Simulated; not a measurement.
# Geometry relaxation, with input and output: HfH5SClO3 (part 1 of 2)

- system: HfH5SClO3
- method: RKS PBE0-D4/def2-SVP

The input holds or restrains some coordinates. It belongs to a series of runs on one base structure; here: pulled along the bonds that form and break, towards end A. Figures and captions count atoms from 1; the log counts them from 0 in places.

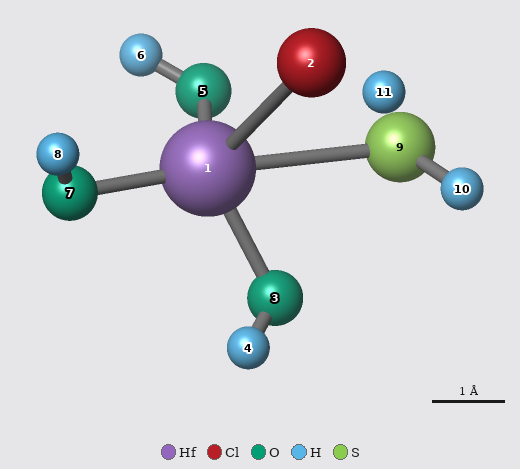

Figure 1. The starting structure (ball-and-stick view, seen at a tilt; atoms are numbered from 1 in the order of the input). Sticks mark near contacts.

Results in brief:

```json
{"quantity": "outcome", "value": "converged under the restraints of the input"}
{"quantity": "total energy", "value": "−30868.2905 eV"}
{"quantity": "mean-field energy", "value": "−30868.0636 eV"}
{"quantity": "largest force (length of the vector) at the end, held atoms and coordinates included", "value": "0.904 eV/Å"}
{"quantity": "hardware", "value": "4 threads of Intel Xeon (Granite Rapids), 32 GiB of memory available, shared host"}
{"quantity": "wall time", "value": "24 s (CPU time 86 s)"}
{"quantity": "peak memory", "value": "0.39 GiB"}
```

Input file:
```yaml
crystal:
  periodic: [false, false, false]
  atoms:
    - { symbol: Hf, position_ang: [0.0, 0.0, 0.0] }
    - { symbol: Cl, position_ang: [0.0, 0.0, 2.87] }
    - { symbol: O, position_ang: [1.952, 0.0, -0.6893] }
    - { symbol: H, position_ang: [2.2684, -0.9521, -0.806] }
    - { symbol: O, position_ang: [-0.975, 1.6891, -0.6893] }
    - { symbol: H, position_ang: [-1.9328, 1.4584, -0.9117] }
    - { symbol: O, position_ang: [-0.975, -1.6891, -0.6893] }
    - { symbol: H, position_ang: [-1.4296, -2.1548, 0.0831] }
    - { symbol: S, position_ang: [1.4947, 2.2541, 0.8987] }
    - { symbol: H, position_ang: [2.5716, 1.8192, 1.6804] }
    - { symbol: H, position_ang: [0.8827, 1.3311, 2.2626] }
basis:
  gaussian: { orbitals: def2-SVP }
hamiltonian:
  xc: pbe0
  dispersion: d4
relax:
  f_tol: 0.15
  max_steps: 25
  restrain:
    - { distance: [0, 8], at: 3.75, k: 30.0 }
    - { distance: [10, 1], at: 2.57, k: 30.0 }
    - { distance: [0, 1], at: 2.52, k: 30.0 }
    - { distance: [10, 8], at: 1.4, k: 30.0 }
output:
  orbitals: {}
```

Run as:
```bash
dft run input.yaml --threads 4 --pin off --max-ram 5120MiB --backend cpu --events-out ev --progress --plain --runs-dir out
```

Log:
```
The last accepted step is kept in [file] (removed where the run ends without a failure and the disk answers)
Engine: dft, x86_64-unknown-linux-gnu
Functional definition: PBE0
  parameter a = 0.25
  parameter kappa = 0.804
  parameter beta = 0.06672455060314922
  exchange = (1 - a)*pbe_x(kappa = kappa, mu = beta*pi^2/3) + a*exact_x
  correlation = pbe_c(beta = beta)
1378 factors; integrals over basis functions are off by at most 5.3e-4 eV
mean field evaluation 1: about -30849.3119 eV, gradient 9.0e1 eV
mean field evaluation 2: about -30658.2600 eV, gradient 3.0e2 eV
mean field evaluation 4: about -30864.1468 eV, gradient 1.9e1 eV
mean field evaluation 8: about -30864.9651 eV, gradient 3.9e-1 eV
mean field evaluation 16: about -30864.9655 eV, gradient 8.5e-5 eV
mean field -30864.96554339 eV, -1134.2665626945 hartree, gradient 8.7e-5 eV, S^2 0.000000; 0 other end points of the search recorded, 0 dependent functions left out
the calculation of the forces begins
reference -30864.96560546 eV, -1134.2665649754 hartree; 37, 37 occupied and 98, 98 virtual orbitals, 1378 factors
relax step   1: F+E_penalty+E_count = -30865.20403536 eV  Δ(F+E_penalty+E_count) = +0.000e0 eV  max|allowed force component| = 3.189e0 eV/Å  E_restraint = 27.02250201 eV  max|allowed force component, restraints' pulls added| = 2.689e1 eV/Å  Δτ_max = 0.0000 Å  (30 SCF iters, accepted)
  distance Hf 0 - S 8 = 2.8500 Å
  distance H 10 - Cl 1 = 1.7088 Å
  distance Hf 0 - Cl 1 = 2.8700 Å
  distance H 10 - S 8 = 1.7569 Å
these checks for a lower state are left out or cut short: starts, cluster_reference, orbital_swaps, neighbouring_geometries, increment
1378 factors; integrals over basis functions are off by at most 5.8e-4 eV
mean field -30865.48250979 eV, -1134.2855608592 hartree, gradient 1.3e-5 eV, S^2 0.000000; 0 other end points of the search recorded, 0 dependent functions left out
[... from here on the field's lines of each further geometry are left out, up to the last ...]
relax step   2: F+E_penalty+E_count = -30865.71811806 eV  Δ(F+E_penalty+E_count) = -5.141e-1 eV  max|allowed force component| = 4.067e0 eV/Å  E_restraint = 12.17487116 eV  max|allowed force component, restraints' pulls added| = 1.816e1 eV/Å  Δτ_max = 0.1949 Å  (37 SCF iters, accepted)
relax step   3: F+E_penalty+E_count = -30866.25813412 eV  Δ(F+E_penalty+E_count) = -5.400e-1 eV  max|allowed force component| = 5.412e0 eV/Å  E_restraint = 3.61880659 eV  max|allowed force component, restraints' pulls added| = 7.913e0 eV/Å  Δτ_max = 0.1969 Å  (38 SCF iters, accepted)
relax step   4: F+E_penalty+E_count = -30867.11777217 eV  Δ(F+E_penalty+E_count) = -8.596e-1 eV  max|allowed force component| = 4.037e0 eV/Å  E_restraint = 0.58038907 eV  max|allowed force component, restraints' pulls added| = 3.689e0 eV/Å  Δτ_max = 0.1948 Å  (36 SCF iters, accepted)
relax step   5: F+E_penalty+E_count = -30867.79999273 eV  Δ(F+E_penalty+E_count) = -6.822e-1 eV  max|allowed force component| = 1.329e0 eV/Å  E_restraint = 0.03069461 eV  max|allowed force component, restraints' pulls added| = 9.526e-1 eV/Å  Δτ_max = 0.1945 Å  (34 SCF iters, accepted)
relax step   6: F+E_penalty+E_count = -30867.95710896 eV  Δ(F+E_penalty+E_count) = -1.571e-1 eV  max|allowed force component| = 1.078e0 eV/Å  E_restraint = 0.02076059 eV  max|allowed force component, restraints' pulls added| = 5.130e-1 eV/Å  Δτ_max = 0.2000 Å  (30 SCF iters, accepted)
relax step   7: F+E_penalty+E_count = -30868.07665487 eV  Δ(F+E_penalty+E_count) = -1.195e-1 eV  max|allowed force component| = 9.417e-1 eV/Å  E_restraint = 0.01510793 eV  max|allowed force component, restraints' pulls added| = 8.758e-1 eV/Å  Δτ_max = 0.1953 Å  (35 SCF iters, accepted)
relax step   8: F+E_penalty+E_count = -30868.17909728 eV  Δ(F+E_penalty+E_count) = -1.024e-1 eV  max|allowed force component| = 1.149e0 eV/Å  E_restraint = 0.01778298 eV  max|allowed force component, restraints' pulls added| = 2.910e-1 eV/Å  Δτ_max = 0.1999 Å  (34 SCF iters, accepted)
relax step   9: F+E_penalty+E_count = -30868.24183813 eV  Δ(F+E_penalty+E_count) = -6.274e-2 eV  max|allowed force component| = 8.724e-1 eV/Å  E_restraint = 0.01808699 eV  max|allowed force component, restraints' pulls added| = 2.217e-1 eV/Å  Δτ_max = 0.2000 Å  (29 SCF iters, accepted)
relax step  10: F+E_penalty+E_count = -30868.27594492 eV  Δ(F+E_penalty+E_count) = -3.411e-2 eV  max|allowed force component| = 1.044e0 eV/Å  E_restraint = 0.01821993 eV  max|allowed force component, restraints' pulls added| = 1.760e-1 eV/Å  Δτ_max = 0.2000 Å  (29 SCF iters, accepted)
relax step  11: F+E_penalty+E_count = -30868.27527157 eV  Δ(F+E_penalty+E_count) = +6.733e-4 eV  max|allowed force component| = 8.772e-1 eV/Å  E_restraint = 0.01544217 eV  max|allowed force component, restraints' pulls added| = 1.875e-1 eV/Å  Δτ_max = 0.1837 Å  (29 SCF iters, accepted)
relax step  12: F+E_penalty+E_count = -30868.19865539 eV  Δ(F+E_penalty+E_count) = +7.662e-2 eV  max|allowed force component| = 1.309e0 eV/Å  E_restraint = 0.01882165 eV  max|allowed force component, restraints' pulls added| = 1.309e0 eV/Å  Δτ_max = 0.1929 Å  (29 SCF iters, rejected (line search))
the calculation of the forces begins
reference -30868.06358287 eV, -1134.3804135454 hartree; 37, 37 occupied and 98, 98 virtual orbitals, 1379 factors
relax step  13: F+E_penalty+E_count = -30868.29046201 eV  Δ(F+E_penalty+E_count) = -1.519e-2 eV  max|allowed force component| = 8.850e-1 eV/Å  E_restraint = 0.01982141 eV  max|allowed force component, restraints' pulls added| = 5.536e-2 eV/Å  Δτ_max = 0.0964 Å  (30 SCF iters, accepted)
```

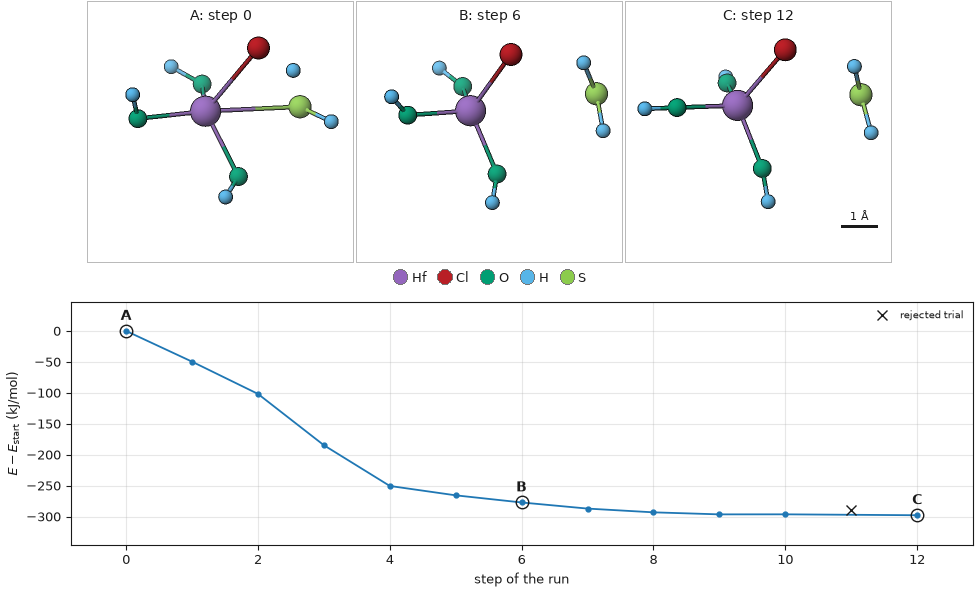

Figure 2. Frames of the restrained relaxation (ball-and-stick view, seen at a tilt) above the curves, on which the letters mark them (the first geometry is step 0 here and step 1 in the log).

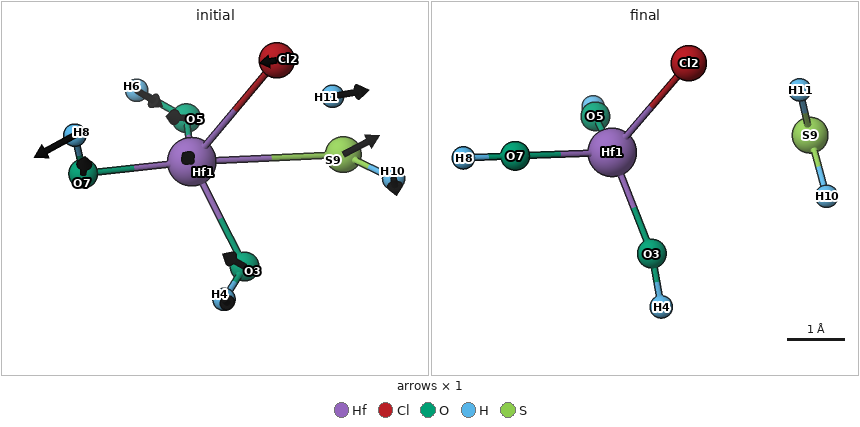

Figure 3. Before (left) and after (right) the restrained relaxation, at one scale (ball-and-stick view, seen at a tilt). The black arrows give the displacements, at true length. H8 moves most after the best rigid fit: 0.84 Å. Largest moves by element: H 0.84 Å, S 0.73 Å, O 0.60 Å, Hf 0.38 Å, Cl 0.32 Å. Among the contacts that change: Hf1–S9 2.850 → 3.747 Å, Hf1–Cl2 2.870 → 2.490 Å, S9–H11 1.757 → 1.379 Å, Hf1–O5 2.069 → 1.913 Å. Bonds break: Hf1–S9 (2.85 → 3.75 Å). Among the angles that change: Hf1–O7–H8 109.5° → 170.4°, Hf1–O5–H6 109.5° → 168.5°, Hf1–O3–H4 109.5° → 167.9°. After 12 geometry steps the energy has fallen by 297.8 kJ/mol. The largest force component goes from 3.2 to 0.88 eV/Å. The line search rejected the trial step at point 11 (counted from 0) and went back. (Atoms are counted from 1 in the order of the input.)

```
  distance Hf 0 - S 8 = 3.7470 Å
  distance H 10 - Cl 1 = 2.5698 Å
  distance Hf 0 - Cl 1 = 2.4902 Å
  distance H 10 - S 8 = 1.3794 Å
1379 factors; integrals over basis functions are off by at most 8.2e-4 eV
mean field -30868.06352169 eV, -1134.3804112970 hartree, gradient 2.5e-5 eV, S^2 0.000000; 1 other end points of the search recorded, 0 dependent functions left out
the calculation of the forces begins
reference -30868.06358287 eV, -1134.3804135454 hartree; 37, 37 occupied and 98, 98 virtual orbitals, 1379 factors
Total energy: -30868.29052319 eV, -1134.3887534483 hartree
Atom 0 at    -0.176942    -0.283289     0.197965 Å, force     0.067973     0.171489     0.884984 eV/Å
Atom 1 at    -0.171307    -0.158392     2.685060 Å, force    -0.006534    -0.065237    -0.836884 eV/Å
Atom 2 at     1.591071    -0.472524    -0.519647 Å, force     0.042099    -0.001778    -0.011608 eV/Å
Atom 3 at     2.374522    -0.627563    -1.043172 Å, force    -0.030191     0.002123     0.015007 eV/Å
Atom 4 at    -1.159726     1.141171    -0.617755 Å, force    -0.021748     0.011478    -0.013324 eV/Å
Atom 5 at    -1.479521     1.906360    -1.091320 Å, force     0.024554    -0.014290     0.018823 eV/Å
Atom 6 at    -1.111696    -1.892318    -0.218246 Å, force    -0.027766    -0.048433    -0.006331 eV/Å
Atom 7 at    -1.641048    -2.614577    -0.548109 Å, force     0.000037     0.005246    -0.001758 eV/Å
Atom 8 at     1.672631     2.749245     1.390647 Å, force    -0.262940    -0.386477     0.441258 eV/Å
Atom 9 at     2.785696     1.988963     1.324929 Å, force    -0.004970    -0.003995    -0.000590 eV/Å
Atom 10 at     1.173318     2.018822     2.448849 Å, force     0.219486     0.329874    -0.489577 eV/Å
Dipole moment:     0.130767    -0.145965    -0.754682 e Å
```

Trajectory as extended XYZ (Å, eV, eV/Å), 13 frames, from step=1 to step=13:
```
11
Properties=species:S:1:pos:R:3:forces:R:3 step=1 energy=-30865.20403
Hf    0.0000    0.0000    0.0000    1.6746   2.1042  -0.6754
Cl    0.0000    0.0000    2.8700   -0.0737  -0.2742  -1.5952
O     1.9520    0.0000   -0.6893   -2.0053  -2.9575   0.3008
H     2.2684   -0.9521   -0.8060   -0.4014   1.6272  -0.1155
O    -0.9750    1.6891   -0.6893   -0.9717  -3.1008   0.3819
H    -1.9328    1.4584   -0.9117    1.6793   0.6696   0.2472
O    -0.9750   -1.6891   -0.6893    0.1943   1.0253   2.7734
H    -1.4296   -2.1548    0.0831    0.6512   0.5144  -1.6817
S     1.4947    2.2541    0.8987   -0.2089  -0.9830   3.1886
H     2.5716    1.8192    1.6804   -0.4379   0.2374  -1.2115
H     0.8827    1.3311    2.2626   -0.1005   1.1373  -1.6125
11
Properties=species:S:1:pos:R:3:forces:R:3 step=2 energy=-30865.71812
Hf   -0.0675   -0.1057    0.0204    2.8011   4.0670   0.0670
Cl   -0.0744   -0.1138    2.8205   -0.2239  -0.4489  -2.1666
O     1.9226   -0.0211   -0.6825   -2.6038  -2.2961   0.7177
H     2.2675   -0.9450   -0.8084   -0.2246   1.1013  -0.1098
O    -0.9749    1.6552   -0.6816   -0.4656  -3.2877   0.6920
H    -1.9244    1.4633   -0.9112    1.1570   0.5306   0.1360
O    -0.9767   -1.6883   -0.6752   -0.3461  -0.0783   1.5673
H    -1.4281   -2.1548    0.0743    0.2378   0.0386  -1.1048
S     1.5592    2.3750    1.0077   -1.1980  -1.6182   2.6915
H     2.5839    1.8159    1.6809    0.7524   0.1392  -0.6058
H     0.9697    1.4752    2.1642    0.1137   1.8525  -1.8844
```
